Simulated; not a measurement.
**CH6BFS: molecular dynamics (part 1 of 3)**

- system: CH6BFS
- method: RKS B3LYP/def2-SVP

It belongs to a series of runs on one base structure; here: dynamics from the highest image of the converged band.

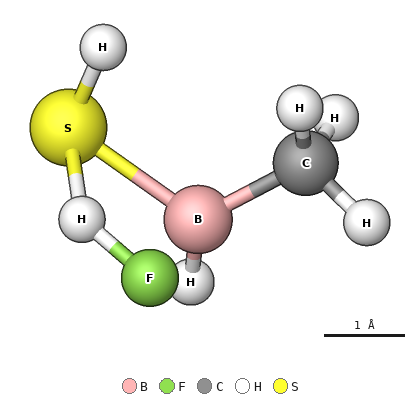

**Figure 1.** The starting structure (ball-and-stick view, seen on its broad side).

Input
```yaml
crystal:
  periodic: [false, false, false]
  atoms:
    - { symbol: B, position_ang: [0.011879, 0.343208, 0.020577] }
    - { symbol: F, position_ang: [-0.067008, -0.390824, 1.475202] }
    - { symbol: C, position_ang: [1.405381, 0.05489, -0.655615] }
    - { symbol: H, position_ang: [1.491388, -1.015968, -0.910272] }
    - { symbol: H, position_ang: [1.499058, 0.616446, -1.600408] }
    - { symbol: H, position_ang: [2.268645, 0.31414, -0.01962] }
    - { symbol: H, position_ang: [-1.031303, 0.111102, -0.536639] }
    - { symbol: S, position_ang: [-0.206029, 2.123988, 0.927607] }
    - { symbol: H, position_ang: [1.104955, 2.387984, 1.150125] }
    - { symbol: H, position_ang: [-0.203065, 0.712335, 1.795242] }
basis:
  gaussian: { orbitals: def2-SVP }
hamiltonian:
  xc: b3lyp
md:
  timestep: 0.5
  n_steps: 200
  ensemble: nve
  temperature: 100.0
  initial_velocities: maxwell_boltzmann
  seed: 2747
```

Launch command:
```bash
dft run input.yaml --threads 2 --pin off --max-ram 3072MiB --backend cpu --events-out ev --progress --plain --runs-dir out
```

Output
```
Engine: dft, aarch64-unknown-linux-gnu
Functional definition: B3LYP
  parameter a0 = 0.2
  parameter ax = 0.72
  parameter ac = 0.81
  exchange = (1 - a0 - ax)*slater_x + ax*b88_x + a0*exact_x
  correlation = (1 - ac)*vwn_rpa_c + ac*lyp_c
976 factors; integrals over basis functions are off by at most 3.3e-4 eV
mean field evaluation 1: about -15352.0743 eV, gradient 4.8e1 eV
mean field evaluation 2: about -15349.0306 eV, gradient 5.9e1 eV
mean field evaluation 4: about -15357.6538 eV, gradient 3.7e0 eV
mean field evaluation 8: about -15357.7102 eV, gradient 3.8e-2 eV
mean field -15357.71016136 eV, -564.3854386001 hartree, gradient 3.3e-5 eV, S^2 0.000000; 0 other end points of the search recorded, 0 dependent functions left out
the calculation of the forces begins
reference -15357.71037587 eV, -564.3854464831 hartree; 21, 21 occupied and 69, 69 virtual orbitals, 976 factors
md step     0: t =     0.00 fs  T =   100.0 K  F+E_penalty+E_count = -15357.71016136 eV  E_kin = 0.103408 eV  conserved = -15357.60675336 eV  (25 SCF iters)
these checks for a lower state are left out or cut short: starts, cluster_reference, orbital_swaps, neighbouring_geometries, increment
976 factors; integrals over basis functions are off by at most 3.3e-4 eV
mean field evaluation 16: about -15357.6763 eV, gradient 6.1e-1 eV
mean field -15357.70779065 eV, -564.3853514782 hartree, gradient 2.5e-5 eV, S^2 0.000000; 0 other end points of the search recorded, 0 dependent functions left out
the calculation of the forces begins
reference -15357.70800535 eV, -564.3853593684 hartree; 21, 21 occupied and 69, 69 virtual orbitals, 976 factors
md step     1: t =     0.50 fs  T =    97.8 K  F+E_penalty+E_count = -15357.70779065 eV  E_kin = 0.101085 eV  conserved = -15357.60670608 eV  (30 SCF iters)
[... from here on the SCF iterations and repeated set-up lines of each step are left out, up to the last step ...]
md step     2: t =     1.00 fs  T =    91.7 K  F+E_penalty+E_count = -15357.70144486 eV  E_kin = 0.094840 eV  conserved = -15357.60660526 eV  (30 SCF iters)
md step     3: t =     1.50 fs  T =    83.3 K  F+E_penalty+E_count = -15357.69267070 eV  E_kin = 0.086188 eV  conserved = -15357.60648293 eV  (23 SCF iters)
md step     4: t =     2.00 fs  T =    74.5 K  F+E_penalty+E_count = -15357.68337321 eV  E_kin = 0.077001 eV  conserved = -15357.60637218 eV  (23 SCF iters)
md step     5: t =     2.50 fs  T =    66.7 K  F+E_penalty+E_count = -15357.67529171 eV  E_kin = 0.068993 eV  conserved = -15357.60629915 eV  (23 SCF iters)
md step     6: t =     3.00 fs  T =    61.2 K  F+E_penalty+E_count = -15357.66958064 eV  E_kin = 0.063302 eV  conserved = -15357.60627822 eV  (23 SCF iters)
md step     7: t =     3.50 fs  T =    58.3 K  F+E_penalty+E_count = -15357.66657583 eV  E_kin = 0.060266 eV  conserved = -15357.60631030 eV  (23 SCF iters)
md step     8: t =     4.00 fs  T =    57.4 K  F+E_penalty+E_count = -15357.66577841 eV  E_kin = 0.059395 eV  conserved = -15357.60638344 eV  (23 SCF iters)
md step     9: t =     4.50 fs  T =    57.6 K  F+E_penalty+E_count = -15357.66604634 eV  E_kin = 0.059571 eV  conserved = -15357.60647515 eV  (23 SCF iters)
md step    10: t =     5.00 fs  T =    57.4 K  F+E_penalty+E_count = -15357.66595113 eV  E_kin = 0.059393 eV  conserved = -15357.60655780 eV  (23 SCF iters)
md step    11: t =     5.50 fs  T =    55.7 K  F+E_penalty+E_count = -15357.66422474 eV  E_kin = 0.057622 eV  conserved = -15357.60660299 eV  (23 SCF iters)
md step    12: t =     6.00 fs  T =    51.8 K  F+E_penalty+E_count = -15357.66020283 eV  E_kin = 0.053612 eV  conserved = -15357.60659053 eV  (23 SCF iters)
md step    13: t =     6.50 fs  T =    46.0 K  F+E_penalty+E_count = -15357.65413202 eV  E_kin = 0.047615 eV  conserved = -15357.60651713 eV  (23 SCF iters)
md step    14: t =     7.00 fs  T =    39.5 K  F+E_penalty+E_count = -15357.64720419 eV  E_kin = 0.040801 eV  conserved = -15357.60640291 eV  (23 SCF iters)
md step    15: t =     7.50 fs  T =    33.8 K  F+E_penalty+E_count = -15357.64122806 eV  E_kin = 0.034939 eV  conserved = -15357.60628885 eV  (23 SCF iters)
md step    16: t =     8.00 fs  T =    30.7 K  F+E_penalty+E_count = -15357.63798813 eV  E_kin = 0.031766 eV  conserved = -15357.60622191 eV  (23 SCF iters)
md step    17: t =     8.50 fs  T =    31.2 K  F+E_penalty+E_count = -15357.63852356 eV  E_kin = 0.032291 eV  conserved = -15357.60623277 eV  (23 SCF iters)
md step    18: t =     9.00 fs  T =    35.1 K  F+E_penalty+E_count = -15357.64266232 eV  E_kin = 0.036343 eV  conserved = -15357.60631924 eV  (23 SCF iters)
md step    19: t =     9.50 fs  T =    41.2 K  F+E_penalty+E_count = -15357.64905498 eV  E_kin = 0.042608 eV  conserved = -15357.60644720 eV  (23 SCF iters)
md step    20: t =    10.00 fs  T =    47.5 K  F+E_penalty+E_count = -15357.65569510 eV  E_kin = 0.049127 eV  conserved = -15357.60656844 eV  (23 SCF iters)
md step    21: t =    10.50 fs  T =    52.2 K  F+E_penalty+E_count = -15357.66066280 eV  E_kin = 0.054021 eV  conserved = -15357.60664225 eV  (26 SCF iters)
md step    22: t =    11.00 fs  T =    54.3 K  F+E_penalty+E_count = -15357.66275729 eV  E_kin = 0.056107 eV  conserved = -15357.60665076 eV  (23 SCF iters)
md step    23: t =    11.50 fs  T =    53.4 K  F+E_penalty+E_count = -15357.66179199 eV  E_kin = 0.055192 eV  conserved = -15357.60659987 eV  (23 SCF iters)
md step    24: t =    12.00 fs  T =    50.3 K  F+E_penalty+E_count = -15357.65851889 eV  E_kin = 0.052006 eV  conserved = -15357.60651265 eV  (23 SCF iters)
md step    25: t =    12.50 fs  T =    46.3 K  F+E_penalty+E_count = -15357.65428162 eV  E_kin = 0.047864 eV  conserved = -15357.60641771 eV  (23 SCF iters)
md step    26: t =    13.00 fs  T =    42.8 K  F+E_penalty+E_count = -15357.65055710 eV  E_kin = 0.044214 eV  conserved = -15357.60634269 eV  (23 SCF iters)
md step    27: t =    13.50 fs  T =    40.8 K  F+E_penalty+E_count = -15357.64852025 eV  E_kin = 0.042214 eV  conserved = -15357.60630670 eV  (23 SCF iters)
md step    28: t =    14.00 fs  T =    41.0 K  F+E_penalty+E_count = -15357.64873799 eV  E_kin = 0.042421 eV  conserved = -15357.60631729 eV  (23 SCF iters)
md step    29: t =    14.50 fs  T =    43.2 K  F+E_penalty+E_count = -15357.65104549 eV  E_kin = 0.044675 eV  conserved = -15357.60637010 eV  (23 SCF iters)
md step    30: t =    15.00 fs  T =    46.6 K  F+E_penalty+E_count = -15357.65461513 eV  E_kin = 0.048165 eV  conserved = -15357.60645030 eV  (23 SCF iters)
md step    31: t =    15.50 fs  T =    50.0 K  F+E_penalty+E_count = -15357.65819524 eV  E_kin = 0.051660 eV  conserved = -15357.60653546 eV  (23 SCF iters)
md step    32: t =    16.00 fs  T =    52.1 K  F+E_penalty+E_count = -15357.66047006 eV  E_kin = 0.053870 eV  conserved = -15357.60659974 eV  (23 SCF iters)
md step    33: t =    16.50 fs  T =    52.1 K  F+E_penalty+E_count = -15357.66047000 eV  E_kin = 0.053850 eV  conserved = -15357.60661980 eV  (24 SCF iters)
md step    34: t =    17.00 fs  T =    49.7 K  F+E_penalty+E_count = -15357.65793270 eV  E_kin = 0.051350 eV  conserved = -15357.60658298 eV  (24 SCF iters)
md step    35: t =    17.50 fs  T =    45.4 K  F+E_penalty+E_count = -15357.65348695 eV  E_kin = 0.046991 eV  conserved = -15357.60649567 eV  (24 SCF iters)
md step    36: t =    18.00 fs  T =    40.8 K  F+E_penalty+E_count = -15357.64853584 eV  E_kin = 0.042149 eV  conserved = -15357.60638650 eV  (24 SCF iters)
md step    37: t =    18.50 fs  T =    37.2 K  F+E_penalty+E_count = -15357.64479958 eV  E_kin = 0.038500 eV  conserved = -15357.60629912 eV  (23 SCF iters)
md step    38: t =    19.00 fs  T =    36.1 K  F+E_penalty+E_count = -15357.64364176 eV  E_kin = 0.037369 eV  conserved = -15357.60627290 eV  (23 SCF iters)
md step    39: t =    19.50 fs  T =    37.9 K  F+E_penalty+E_count = -15357.64547075 eV  E_kin = 0.039149 eV  conserved = -15357.60632202 eV  (23 SCF iters)
md step    40: t =    20.00 fs  T =    41.7 K  F+E_penalty+E_count = -15357.64952980 eV  E_kin = 0.043104 eV  conserved = -15357.60642582 eV  (23 SCF iters)
md step    41: t =    20.50 fs  T =    46.1 K  F+E_penalty+E_count = -15357.65421136 eV  E_kin = 0.047672 eV  conserved = -15357.60653968 eV  (23 SCF iters)
md step    42: t =    21.00 fs  T =    49.4 K  F+E_penalty+E_count = -15357.65774075 eV  E_kin = 0.051124 eV  conserved = -15357.60661683 eV  (23 SCF iters)
md step    43: t =    21.50 fs  T =    50.5 K  F+E_penalty+E_count = -15357.65889458 eV  E_kin = 0.052265 eV  conserved = -15357.60662973 eV  (24 SCF iters)
md step    44: t =    22.00 fs  T =    49.2 K  F+E_penalty+E_count = -15357.65743897 eV  E_kin = 0.050862 eV  conserved = -15357.60657741 eV  (26 SCF iters)
md step    45: t =    22.50 fs  T =    46.1 K  F+E_penalty+E_count = -15357.65415915 eV  E_kin = 0.047678 eV  conserved = -15357.60648115 eV  (24 SCF iters)
md step    46: t =    23.00 fs  T =    42.7 K  F+E_penalty+E_count = -15357.65053981 eV  E_kin = 0.044167 eV  conserved = -15357.60637326 eV  (23 SCF iters)
md step    47: t =    23.50 fs  T =    40.6 K  F+E_penalty+E_count = -15357.64826446 eV  E_kin = 0.041979 eV  conserved = -15357.60628547 eV  (23 SCF iters)
md step    48: t =    24.00 fs  T =    41.1 K  F+E_penalty+E_count = -15357.64871503 eV  E_kin = 0.042474 eV  conserved = -15357.60624055 eV  (23 SCF iters)
md step    49: t =    24.50 fs  T =    44.8 K  F+E_penalty+E_count = -15357.65260913 eV  E_kin = 0.046362 eV  conserved = -15357.60624715 eV  (23 SCF iters)
md step    50: t =    25.00 fs  T =    51.8 K  F+E_penalty+E_count = -15357.65985168 eV  E_kin = 0.053551 eV  conserved = -15357.60630042 eV  (24 SCF iters)
md step    51: t =    25.50 fs  T =    61.1 K  F+E_penalty+E_count = -15357.66960904 eV  E_kin = 0.063225 eV  conserved = -15357.60638429 eV  (24 SCF iters)
md step    52: t =    26.00 fs  T =    71.7 K  F+E_penalty+E_count = -15357.68056851 eV  E_kin = 0.074094 eV  conserved = -15357.60647491 eV  (24 SCF iters)
md step    53: t =    26.50 fs  T =    82.0 K  F+E_penalty+E_count = -15357.69131947 eV  E_kin = 0.084774 eV  conserved = -15357.60654560 eV  (30 SCF iters)
md step    54: t =    27.00 fs  T =    91.1 K  F+E_penalty+E_count = -15357.70077822 eV  E_kin = 0.094206 eV  conserved = -15357.60657268 eV  (30 SCF iters)
md step    55: t =    27.50 fs  T =    98.7 K  F+E_penalty+E_count = -15357.70856725 eV  E_kin = 0.102027 eV  conserved = -15357.60654048 eV  (30 SCF iters)
md step    56: t =    28.00 fs  T =   105.2 K  F+E_penalty+E_count = -15357.71524920 eV  E_kin = 0.108799 eV  conserved = -15357.60644974 eV  (30 SCF iters)
md step    57: t =    28.50 fs  T =   112.2 K  F+E_penalty+E_count = -15357.72229847 eV  E_kin = 0.115976 eV  conserved = -15357.60632266 eV  (30 SCF iters)
md step    58: t =    29.00 fs  T =   121.4 K  F+E_penalty+E_count = -15357.73173833 eV  E_kin = 0.125538 eV  conserved = -15357.60620058 eV  (30 SCF iters)
md step    59: t =    29.50 fs  T =   134.8 K  F+E_penalty+E_count = -15357.74549259 eV  E_kin = 0.139363 eV  conserved = -15357.60612985 eV  (30 SCF iters)
md step    60: t =    30.00 fs  T =   153.3 K  F+E_penalty+E_count = -15357.76467428 eV  E_kin = 0.158534 eV  conserved = -15357.60614016 eV  (31 SCF iters)
md step    61: t =    30.50 fs  T =   176.9 K  F+E_penalty+E_count = -15357.78913747 eV  E_kin = 0.182910 eV  conserved = -15357.60622796 eV  (31 SCF iters)
md step    62: t =    31.00 fs  T =   204.2 K  F+E_penalty+E_count = -15357.81753659 eV  E_kin = 0.211179 eV  conserved = -15357.60635730 eV  (31 SCF iters)
md step    63: t =    31.50 fs  T =   233.4 K  F+E_penalty+E_count = -15357.84788034 eV  E_kin = 0.241403 eV  conserved = -15357.60647758 eV  (26 SCF iters)
md step    64: t =    32.00 fs  T =   262.8 K  F+E_penalty+E_count = -15357.87831030 eV  E_kin = 0.271762 eV  conserved = -15357.60654803 eV  (30 SCF iters)
md step    65: t =    32.50 fs  T =   291.3 K  F+E_penalty+E_count = -15357.90774243 eV  E_kin = 0.301190 eV  conserved = -15357.60655268 eV  (30 SCF iters)
md step    66: t =    33.00 fs  T =   318.8 K  F+E_penalty+E_count = -15357.93613073 eV  E_kin = 0.329628 eV  conserved = -15357.60650239 eV  (30 SCF iters)
md step    67: t =    33.50 fs  T =   346.1 K  F+E_penalty+E_count = -15357.96431557 eV  E_kin = 0.357890 eV  conserved = -15357.60642552 eV  (30 SCF iters)
md step    68: t =    34.00 fs  T =   374.5 K  F+E_penalty+E_count = -15357.99358896 eV  E_kin = 0.387234 eV  conserved = -15357.60635515 eV  (30 SCF iters)
md step    69: t =    34.50 fs  T =   405.1 K  F+E_penalty+E_count = -15358.02517571 eV  E_kin = 0.418859 eV  conserved = -15357.60631713 eV  (30 SCF iters)
md step    70: t =    35.00 fs  T =   438.5 K  F+E_penalty+E_count = -15358.05981421 eV  E_kin = 0.453491 eV  conserved = -15357.60632353 eV  (30 SCF iters)
md step    71: t =    35.50 fs  T =   475.0 K  F+E_penalty+E_count = -15358.09754833 eV  E_kin = 0.491177 eV  conserved = -15357.60637136 eV  (29 SCF iters)
md step    72: t =    36.00 fs  T =   513.8 K  F+E_penalty+E_count = -15358.13774923 eV  E_kin = 0.531301 eV  conserved = -15357.60644824 eV  (29 SCF iters)
md step    73: t =    36.50 fs  T =   553.9 K  F+E_penalty+E_count = -15358.17929795 eV  E_kin = 0.572759 eV  conserved = -15357.60653939 eV  (29 SCF iters)
md step    74: t =    37.00 fs  T =   594.0 K  F+E_penalty+E_count = -15358.22082602 eV  E_kin = 0.614195 eV  conserved = -15357.60663118 eV  (29 SCF iters)
md step    75: t =    37.50 fs  T =   632.7 K  F+E_penalty+E_count = -15358.26094090 eV  E_kin = 0.654226 eV  conserved = -15357.60671506 eV  (29 SCF iters)
md step    76: t =    38.00 fs  T =   668.8 K  F+E_penalty+E_count = -15358.29839843 eV  E_kin = 0.691614 eV  conserved = -15357.60678403 eV  (29 SCF iters)
md step    77: t =    38.50 fs  T =   701.5 K  F+E_penalty+E_count = -15358.33224278 eV  E_kin = 0.725411 eV  conserved = -15357.60683147 eV  (29 SCF iters)
md step    78: t =    39.00 fs  T =   730.2 K  F+E_penalty+E_count = -15358.36192092 eV  E_kin = 0.755067 eV  conserved = -15357.60685353 eV  (29 SCF iters)
md step    79: t =    39.50 fs  T =   754.7 K  F+E_penalty+E_count = -15358.38732816 eV  E_kin = 0.780471 eV  conserved = -15357.60685683 eV  (29 SCF iters)
md step    80: t =    40.00 fs  T =   775.4 K  F+E_penalty+E_count = -15358.40869462 eV  E_kin = 0.801836 eV  conserved = -15357.60685814 eV  (29 SCF iters)
md step    81: t =    40.50 fs  T =   792.4 K  F+E_penalty+E_count = -15358.42629912 eV  E_kin = 0.819420 eV  conserved = -15357.60687948 eV  (27 SCF iters)
md step    82: t =    41.00 fs  T =   805.7 K  F+E_penalty+E_count = -15358.44012207 eV  E_kin = 0.833190 eV  conserved = -15357.60693173 eV  (29 SCF iters)
md step    83: t =    41.50 fs  T =   814.9 K  F+E_penalty+E_count = -15358.44966920 eV  E_kin = 0.842666 eV  conserved = -15357.60700369 eV  (29 SCF iters)
md step    84: t =    42.00 fs  T =   819.1 K  F+E_penalty+E_count = -15358.45412943 eV  E_kin = 0.847064 eV  conserved = -15357.60706510 eV  (29 SCF iters)
md step    85: t =    42.50 fs  T =   817.9 K  F+E_penalty+E_count = -15358.45282580 eV  E_kin = 0.845744 eV  conserved = -15357.60708136 eV  (29 SCF iters)
md step    86: t =    43.00 fs  T =   811.1 K  F+E_penalty+E_count = -15358.44573720 eV  E_kin = 0.838707 eV  conserved = -15357.60703051 eV  (29 SCF iters)
md step    87: t =    43.50 fs  T =   799.7 K  F+E_penalty+E_count = -15358.43383344 eV  E_kin = 0.826921 eV  conserved = -15357.60691288 eV  (29 SCF iters)
md step    88: t =    44.00 fs  T =   785.5 K  F+E_penalty+E_count = -15358.41907097 eV  E_kin = 0.812320 eV  conserved = -15357.60675061 eV  (29 SCF iters)
md step    89: t =    44.50 fs  T =   771.2 K  F+E_penalty+E_count = -15358.40405207 eV  E_kin = 0.797473 eV  conserved = -15357.60657900 eV  (29 SCF iters)
md step    90: t =    45.00 fs  T =   759.2 K  F+E_penalty+E_count = -15358.39147800 eV  E_kin = 0.785044 eV  conserved = -15357.60643448 eV  (29 SCF iters)
```

Timing: the B3LYP/def2-SVP dynamics run behind this (10 atoms in its input) needed 5.4 min on 2 threads of Arm Neoverse V2, with a peak memory of 0.17 GiB. The host was shared, and the program was a development build.
